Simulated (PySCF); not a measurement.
```xyz
3
charge 0, multiplicity 1
Lr   -0.6648    0.0000   -0.5454
O    -2.1483    0.0000    0.5226
I     1.6417    0.0000    1.0580
```

Describe the molecule in this file.

It has 3 atoms: 1 lawrencium, 1 iodine and 1 oxygen (LrIO). This geometry has Cs symmetry. Coordination: 1 Lr bent.

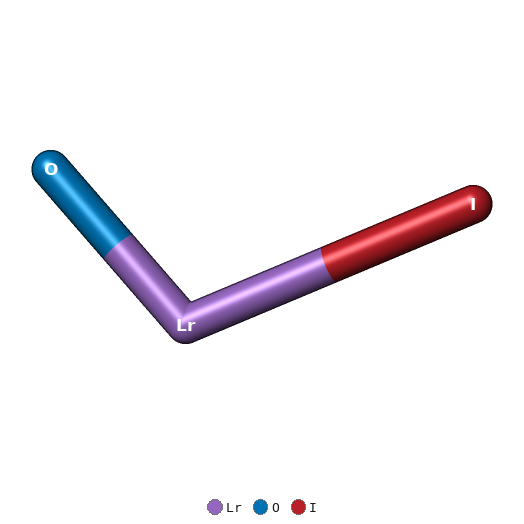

The search tried a few shapes and spins; others may lie lower.

Figure made from data computed with PySCF.

Run time: the PySCF run behind this (3 atoms in its input) needed 71 s of wall time on 4 threads (processor not recorded).
